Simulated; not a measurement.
## Single-point calculation, with input and output: GaO

The run: single-point calculation of GaO (R3m, 4 atoms in the cell). Method and program: DFT PBE, scalar-relativistic, plane waves, PAW, no spin polarisation.

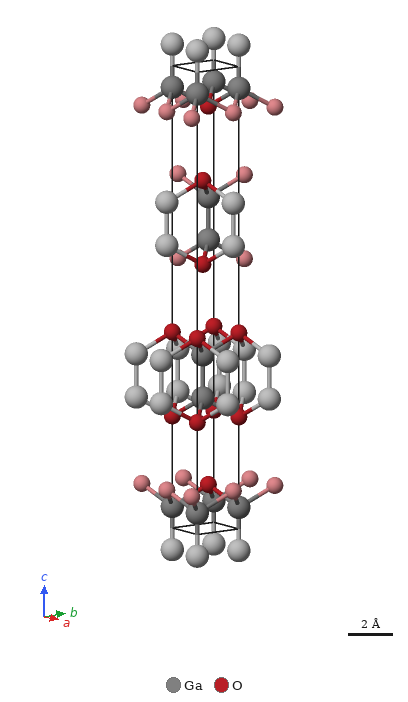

The input geometry (ball-and-stick view of the cell 3 times as large as that of the calculation, set on its symmetry axes, seen slightly off an axis; neighbours outside the cell are drawn fainter). An atom can appear more than once, as a periodic image.

Input
```yaml
crystal:
  lattice:
    - [1.5502212592, 0.8950206613, 7.1508020144]
    - [-1.5502212592, 0.8950206613, 7.1508020144]
    - [0.0, -1.7900413226, 7.1508020144]
  atoms:
    - { symbol: Ga, position: [0.04681344, 0.04681344, 0.04681344] }
    - { symbol: Ga, position: [0.95353952, 0.95353952, 0.95353952] }
    - { symbol: O, position: [0.75767237, 0.75767237, 0.75767237] }
    - { symbol: O, position: [0.57597467, 0.57597467, 0.57597467] }
basis:
  ecutwfc: 420
kpoints:
  mp_grid: { grid: [6, 6, 6] }
hamiltonian:
  xc: pbe
scf:
  occupations: { method: gaussian, width: 0.1 }
output:
  forces: true
  stress: true
  eigenvalues: true
```

Run on 4 threads of Intel Xeon (Granite Rapids), 192 GiB of memory available, shared host.

Run as:
```bash
dft run input.yaml --threads 4 --pin off --max-ram 12288MiB --backend cpu --events-out ev --progress --plain --runs-dir out
```

The program's output
```
basis.fft_grid_basis auto: the FFT boxes are laid along the combinations [[1, 0, -1], [0, 1, -1], [0, 0, 1]] of the cell's own vectors, 3.100, 3.100 and 7.371 Å long. The dense box has 24×24×50 points. Along the cell's own vectors, as sized, it would have 50×50×50, 4.34 times as many. Of the 6 symmetry operations that the crystal satisfies within crystal.symmetry.tolerance (time reversal apart; of a slab, those that keep its plane) the dense box along the cell's own vectors carries 6, and the one as laid loses 4 of those. basis.fft_grid_basis: typed keeps the cell's own vectors: state it where this run's energies or levels are differenced outside the engine with another run's, or held beside a run that keeps those vectors.
Engine: dft, x86_64-unknown-linux-gnu
Pseudopotentials: kind: paw
Pseudopotential: Ga, paw, valence charge 13, recommended cutoff 420 eV (normal), Ga.paw
Pseudopotential: O, paw, valence charge 6, recommended cutoff 420 eV (normal), O.paw
Functional definition: PBE
  parameter kappa = 0.804
  parameter beta = 0.06672455060314922
  exchange = pbe_x(kappa = kappa, mu = beta*pi^2/3)
  correlation = pbe_c(beta = beta)
Crystal: 4 atoms, lattice volume = 59.530 Å³
Basis set: ecut = 420 eV, 1157 PW (Γ), FFT grids on a1−a3, a2−a3, a3, exchange–correlation on 48×48×100 points (8 copies of the dense FFT grid, shifted against one another)
Bands: 23, of which v1, the nominal top of the filled ones, is band 19 counted from 1 (18 counted from 0)
Symmetry: 6 space group operations
Space group: R3m (ITA 160), of the structure as read, at distance tolerance 3.9e-5 Å
k-points: 32 of 216 (time reversal used)
Non-local potential: Ga, projectors of the file, l = 0: 2, l = 1: 2, l = 2: 3, l = 3: 1
Non-local potential: O, projectors of the file, l = 0: 2, l = 1: 2, l = 2: 1
PAW form: soft (Blöchl's): semilocal exchange-correlation on the pseudo side does not see the compensation charge
PAW one-centre angular grid: Ga, 590 points (default); XC on 64 Gauss nodes
PAW one-centre angular grid: O, 110 points (default); XC on 64 Gauss nodes
Initial density: superposition of atomic densities (neutral atoms: chi_scale 0, normalization atom), corrected by the library's trained network
Initial wavefunctions: pseudopotential atomic-orbital guess
Functional: x = pbe(κ = 0.804, μ = 0.2195149727645171), c = pbe(β = 0.06672455060314922)
SCF iter   1: F=—  HF=-8699.837544 eV  |F-HF|=—  |Δ(HF+E_count)|=         —  Δρ=4.13e-3  dr2=3.33e-2  ethr=1.77e-3  ⟨swp⟩=5.8  Hψ=3158  notcnv=0
preconditioner: auto → none  [insulator: Δε(μ)=2.174 eV  Ē_g=16.023 eV  σ=0.100 eV  W_gap=1.00  n_scr=16 (ndim 8)  ℏωp=29.7 eV  f_vac=0.195  D(μ)=0.00/eV (n_scr^D=0)  ε∞_Penn≈4.4]
SCF iter   2: F=—  HF=-8699.836300 eV  |F-HF|=—  |Δ(HF+E_count)|=   1.24e-3  Δρ=6.31e-3  dr2=4.21e-2  ethr=8.76e-5  ⟨swp⟩=2.9  Hψ=1700  notcnv=0
SCF iter   3: F=—  HF=-8699.829074 eV  |F-HF|=—  |Δ(HF+E_count)|=   7.23e-3  Δρ=2.18e-3  dr2=3.11e-3  ethr=8.76e-5  ⟨swp⟩=2.1  Hψ=1071  notcnv=0
SCF iter   4: F=—  HF=-8699.828591 eV  |F-HF|=—  |Δ(HF+E_count)|=   4.83e-4  Δρ=4.79e-4  dr2=8.55e-5  ethr=8.17e-6  ⟨swp⟩=2.0  Hψ=975  notcnv=0
SCF iter   5: F=—  HF=-8699.828667 eV  |F-HF|=—  |Δ(HF+E_count)|=   7.60e-5  Δρ=2.12e-4  dr2=2.66e-5  ethr=2.25e-7  ⟨swp⟩=2.1  Hψ=996  notcnv=0
SCF iter   6: F=—  HF=-8699.828665 eV  |F-HF|=—  |Δ(HF+E_count)|=   1.37e-6  Δρ=1.02e-4  dr2=6.83e-6  ethr=7.01e-8  ⟨swp⟩=2.0  Hψ=952  notcnv=0
SCF iter   7: F=—  HF=-8699.828665 eV  |F-HF|=—  |Δ(HF+E_count)|=   4.66e-7  Δρ=2.83e-5  dr2=4.08e-7  ethr=1.80e-8  ⟨swp⟩=1.9  Hψ=786  notcnv=0
SCF iter   8: F=-8699.828665 eV  HF=-8699.828665 eV  |F-HF|=1.04e-8  |Δ(HF+E_count)|=   1.23e-7  Δρ=8.45e-6  dr2=2.77e-8  ethr=2.63e-10  ⟨swp⟩=6.0  Hψ=3279  notcnv=0
SCF 1 converged in 8 iterations: F = -8699.828665 eV  dr2 = 2.77e-8
  greatest PAW one-centre occupation: 0.995 electrons in one spin orbital (limit 2), on the Ga atom at site 0 (counted from 0), in its partial waves of l = 2
SCF converged after 8 iterations
Free energy (F): -8699.828665 eV
Harris-Foulkes:  -8699.828665 eV  (|F-HF|=1.04e-8)
Internal energy: -8699.828665 eV  (E = F + TS)
E sigma→0 (E₀):  -8699.828665 eV
Fermi energy:    6.162201 eV
--- Per-component energies (eV) ---
  E_band       = -189.836478
  E_kinetic    = 578.546836
  E_local      = -5798.155703  (includes V_loc(G=0)·N_el)
  E_nonlocal   = 947.529801
  E_hartree    = 2639.908528
  E_xc         = -285.617322
  E_vxc        = -304.079110  (∫ρ·V_xc dr)
  E_paw        = -4293.344632  (= ΣΔE_a)
  E_vpaw       = -893.497218  (= ΣTr[D̂ρ^β])
  E_aug_tail   = 0.004454  (compensation charges beyond the density's cutoff)
  E_ewald      = -2488.700627
  E_smearing   = -0.000000  (= −TS)
  E_closure    = 0.000000  (closes the sum)
  Σ components = -8699.828665   (vs F -8699.828665, Δ=0.00e0)
--- Forces (eV/Å), atoms counted from 1 ---
  atom   1  Ga     0.00000000    -0.00000000     9.61524235
  atom   2  Ga     0.00000000     0.00000000    -9.62756396
  atom   3  O      0.00000000     0.00000000    -2.12601607
  atom   4  O     -0.00000000    -0.00000000     2.13841263
  max |Σ_I F_I| component: 7.49e-5 eV/Å
--- Stress (GPa, compression-positive) ---
       -7.309618      -0.000000       0.000000
       -0.000000      -7.309618      -0.000000
       -0.000000      -0.000000      29.538234
  P = ⅓ Tr σ = 4.9730 GPa (49.730 kbar)
--- Band table (eV; the first three rows and the last of 32) ---
  k-point 0: bands = ["-12.5182", "-12.3381", "-9.5476", "-9.0098", "-9.0098", "-8.7599", "-8.7599", "-8.6415", "-8.6415", "-8.2787", "-8.2787", "-8.1248", "-2.9667", "2.5557", "4.0388", "4.0388", "4.1098", "4.1098", "4.5042", "7.8700", "10.2438", "14.3861", "14.3861"]
  k-point 1: bands = ["-12.3724", "-12.2258", "-9.5390", "-9.0189", "-9.0128", "-8.7336", "-8.7096", "-8.5985", "-8.5980", "-8.2859", "-8.2641", "-8.0723", "-2.5563", "2.1581", "2.9104", "3.4832", "3.7802", "3.8988", "4.7816", "8.9071", "10.8819", "12.0252", "13.8511"]
  k-point 2: bands = ["-12.0978", "-12.0100", "-9.5215", "-9.0393", "-9.0291", "-8.6032", "-8.5596", "-8.5327", "-8.5097", "-8.3013", "-8.1435", "-7.9677", "-1.7333", "0.7777", "1.6084", "3.2884", "3.4378", "3.4982", "4.6741", "8.1710", "10.3894", "13.0939", "13.3902"]
  k-point 31: bands = ["-12.4855", "-12.3727", "-9.5458", "-9.0098", "-9.0098", "-8.7599", "-8.7599", "-8.6415", "-8.6415", "-8.2787", "-8.2787", "-8.1310", "-2.9195", "2.2452", "4.0261", "4.0261", "4.1231", "4.1231", "5.0743", "7.3361", "10.5817", "14.3803", "14.3803"]
```

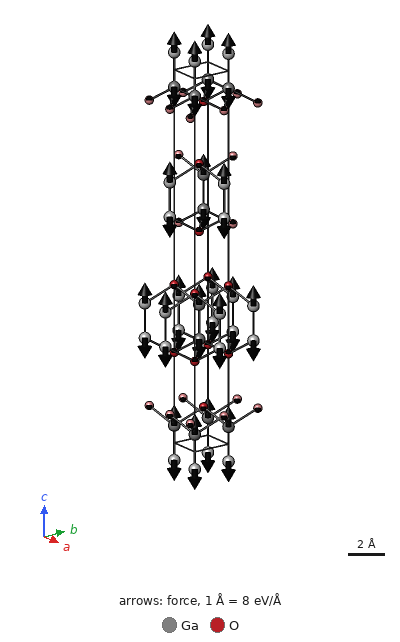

Forces on the atoms as black arrows (ball-and-stick view of the cell 3 times as large as that of the calculation, set on its symmetry axes, seen slightly off an axis; neighbours outside the cell are drawn fainter). The largest act on Ga2 (9.63 eV/Å); Ga1 (9.62 eV/Å). Atoms are counted from 1 in the order of the input and aren't labelled in the picture. The geometry is not a stationary point of this energy.

Summary

```tsv
quantity	value
outcome	converged
space group (tolerance 0.01 Å)	R3m (160)
electrons treated	38
free energy	−8699.8287 eV
Fermi energy	6.162 eV
gap on the k-point mesh	2.11 eV
pressure	4.97 GPa
largest force (length of the vector)	9.628 eV/Å
wall time	0.67 s (CPU time 2.1 s)
peak memory	0.43 GiB
```
